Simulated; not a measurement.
System: NaCu₂Cl₂, space group P4_2/mnm (No. 136), 10 atoms in the cell.

Space group P4_2/mnm (No. 136). a = 8.261 Å, b = 8.261 Å, c = 4.451 Å, α = 90.00°, β = 90.00°, γ = 90.00°
```
atom  site  symmetry       x       y       z
  Na    2a      m.mm  0.0000  0.0000  0.0000
  Cu    4f      m.2m  0.7246  0.7246  0.0000
  Cl    4g      m.2m  0.7373  0.7373  0.5000
```

Method: DFT PBE, scalar-relativistic, plane waves, PAW, no spin polarisation, 6×6×8 k mesh.

What will the band structure and density of states look like? The path is Γ–X–M–Γ–Z–R–A–Z|X–R|M–A.

A metal: 4 bands cross the Fermi level along this path. The density of states at the Fermi level is about 3 per eV and cell (mean within 0.25 eV), or 0.3 per atom. By projected weight, the states within 0.3 eV of the Fermi level are Cu 4s (65 %). Over the range shown, the centre of the Cu 3d weight lies 2.7 eV below the Fermi level, and the shell is essentially full.

The structure is an invented one, so it need not be a known or stable phase.

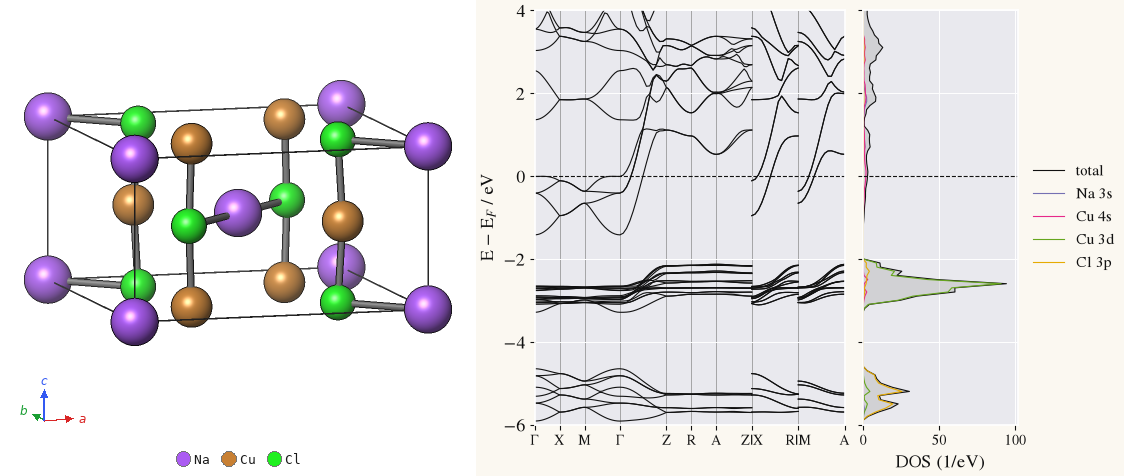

Band structure and density of states, beside the structure. Energies are counted from the Fermi level. The partial curves are projected on Löwdin-orthogonalised atomic shells; they sum to less than the total at higher energies, where shells without a projector contribute.

Timing: the PBE single point behind this (10 atoms in its input) took 5.5 min of wall time on one thread of Arm Neoverse V2, with a peak memory of 1.9 GiB. Launch command: `dft run input.yaml --threads 1 --pin off --max-ram 2560MiB --backend cpu --events-out ev --progress --plain --runs-dir out`. The host was shared, and the program was a development build.
